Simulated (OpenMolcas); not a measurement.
# CH3BO (Borane carbonyl) at PBE0/def2-SVP

Aim: the vertical singlet–triplet gap of CH3BO (Borane carbonyl) at PBE0/def2-SVP, from 2 runs. 

Program for the calculation: OpenMolcas 26.06.

### Step 1. The structure to begin with

CH3BO has 6 atoms, charge 0, and is taken as a singlet. SMILES: `[BH3-]C#[O+]`. Geometry: relaxed at GFN2-xTB.

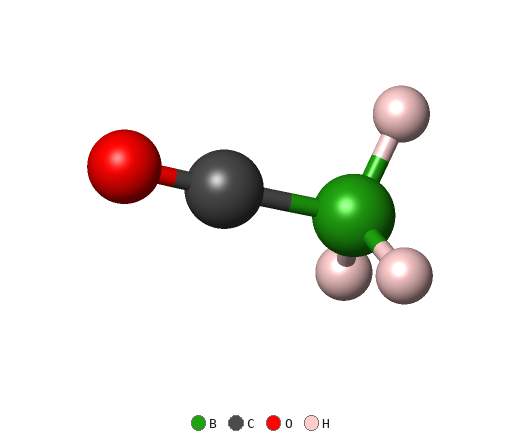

The structure, seen from a chosen angle (boron green, carbon dark grey, oxygen red, hydrogen pink).

### Step 2. A single-point energy at PBE0/def2-SVP

Input file job.input:

```
* CH3BO Kohn-Sham DFT
&GATEWAY
BasLib=$CurrDir
Coord
6
bohr
B     -0.50610645     0.74744337    -0.36466045
C      0.91111255    -1.41570722     0.66437101
O      2.04288843    -3.06368069     1.47842723
H     -2.68569767     0.28574549    -0.12317235
H      0.09966416     0.93193734    -2.51634041
H      0.13812008     2.51424281     0.86137496
Basis=def2-SVP
Group=NoSym
&SEWARD
GridInput
Grid=Coarse
End of Grid
&SCF
KSDFT=PBE0
PrOrbitals=0
```

The basis set def2-SVP is read from a file made from the Basis Set Exchange's data (not shown).

Launch:

```sh
$ export MOLCAS_MEM=1860
$ pymolcas job.input > job.log
```

Output:

```text
--- Start Module: gateway ---
[...]
--- Stop Module: gateway /rc=_RC_ALL_IS_WELL_ ---
--- Start Module: seward ---
[...]
      Basis functions           57
--- Stop Module: seward /rc=_RC_ALL_IS_WELL_ ---
[...]
--- Start Module: scf ---
[...]
       Convergence after  12 Iterations
[...]
::    Total KS-DFT energy                            -139.6890649011
[...]
      Total spin, S                                     0.0000000000
[...]
      Total electronic charge=   22.000000
      Total            charge=   -0.000000
[...]
      Dipole Moment (debye):
      Origin of the operator (angstrom)=    0.4479   -0.6799    0.3250
                   X=  6.3600E-01               Y= -9.9613E-01               Z=  4.7036E-01           Total=  1.2720E+00
      Quadrupole Moment (debye*angstrom):
[...]
--- Stop Module: scf /rc=_RC_ALL_IS_WELL_ ---
[...]
```

It took 3.6 s on 1 thread of Intel Xeon Platinum 8488C (Sapphire Rapids), shared host; peak memory 0.39 GiB.

### Step 3. The triplet, same level

job.input: that of step 2 with these lines changed.

```diff
@@ -1,2 +1 @@
-* CH3BO Kohn-Sham DFT
 &GATEWAY
@@ -19,2 +18,4 @@
 &SCF
+UHF
+Spin=3
 KSDFT=PBE0
```

The basis set def2-SVP is read from a file made from the Basis Set Exchange's data (not shown).

Launch:

```sh
$ export MOLCAS_MEM=1860
$ pymolcas job.input > job.log
```

Output:

```text
--- Start Module: gateway ---
[...]
--- Stop Module: gateway /rc=_RC_ALL_IS_WELL_ ---
--- Start Module: seward ---
[...]
      Basis functions           57
--- Stop Module: seward /rc=_RC_ALL_IS_WELL_ ---
--- Start Module: scf ---
[...]
       Convergence after  36 Iterations
[...]
::    Total KS-DFT energy                            -139.4632119118
[...]
      Total spin, S                                     1.0029299741
[...]
      Total electronic charge=   22.000000
      Total            charge=   -0.000000
[...]
      Dipole Moment (debye):
      Origin of the operator (angstrom)=    0.4479   -0.6799    0.3250
                   X= -1.2797E+00               Y=  9.3428E-01               Z= -7.4580E-01           Total=  1.7512E+00
      Quadrupole Moment (debye*angstrom):
[...]
--- Stop Module: scf /rc=_RC_ALL_IS_WELL_ ---
[...]
```

Run time: 6.6 s. Hardware: 1 thread of Intel Xeon Platinum 8488C (Sapphire Rapids), shared host; peak memory 0.39 GiB.

### Step 4. Summary of results

Level: PBE0/def2-SVP.

| quantity | value |
| --- | --- |
| singlet: total energy | -139.68906 Eh |
| singlet: dipole moment | 1.27 D |
| singlet: HOMO energy | -9.57 eV |
| singlet: LUMO energy | -1.39 eV |
| singlet: HOMO–LUMO gap | 8.19 eV |
| triplet: total energy | -139.46321 Eh |
| triplet: dipole moment | 1.75 D |
| triplet: HOMO energy (highest over α and β) | -3.43 eV |
| triplet: ⟨S²⟩ | 2.009 |
| vertical energy of the triplet above the singlet | 6.146 eV |

**Reading.** At this shape the triplet lies 6.15 eV (593 kJ/mol) above the singlet. Mulliken charges (singlet) run from -0.39 on B1 to +0.36 on C2. Mulliken charges (triplet) run from -0.31 on B1 to +0.16 on H4; they depend strongly on the basis.
